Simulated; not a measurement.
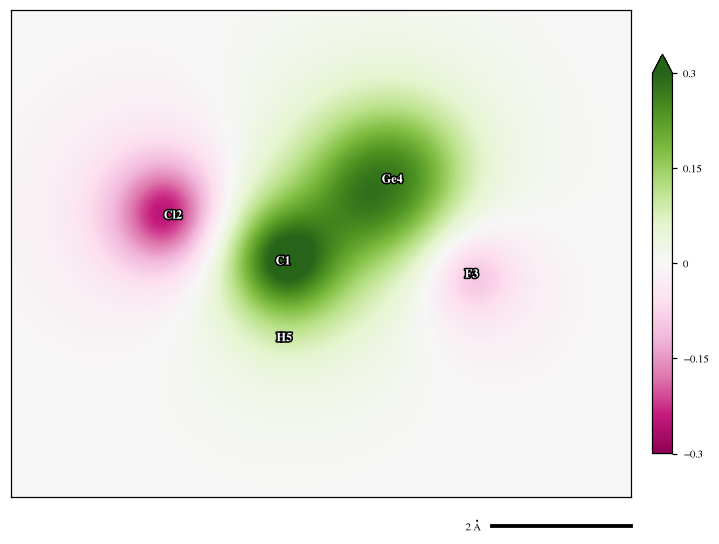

Figure 1: CHClFGe (doublet). The LUMO (β) on a plane 0.8 Å above the molecular plane (values in Å⁻³ᐟ²; the overall sign is arbitrary).

Geometry: PBE0-D3(BJ)/def2-SVP.

All numbers below come from isolated molecule in a Gaussian basis; Kohn-Sham density functional theory, functional PBE0.

Input file:

```
crystal:
  periodic: [false, false, false]
  atoms:
    - {symbol: C, position_ang: [0.125009, -0.809274, 0.150523]}
    - {symbol: Cl, position_ang: [-0.200433, -1.712339, -1.257910]}
    - {symbol: F, position_ang: [0.239481, 1.244449, 1.917388]}
    - {symbol: Ge, position_ang: [-0.416978, 1.075040, 0.286486]}
    - {symbol: H, position_ang: [0.647391, -1.387346, 0.926244]}
basis:
  gaussian:
    orbitals: def2-TZVPD
magnetization:
  spin_polarized: true
  initial_magnetization: 1
hamiltonian:
  xc: {name: PBE0}
output:
  forces: true
  orbitals: {seedname: orbitals}
```

Command:

```sh
dft run input.yaml --threads 1 --pin off --max-ram 2610MiB --events-out events.jsonl --progress --plain --runs-dir runs
```

Question: What is the character of this orbital?

Answer: By Hirshfeld shares it lies mainly on Ge4 (about 45 %), C1 (about 35 %) and Cl2 (about 15 %); it changes sign across the molecular plane (π type); π-bonding across C1–Ge4; π-antibonding (a node) across C1–Cl2. Its energy is −3.71 eV.

Timing: the run behind this (5 atoms in its input) took 19 s of wall time on one thread of Arm Neoverse V1. The host was shared with other jobs. The program was a development build.
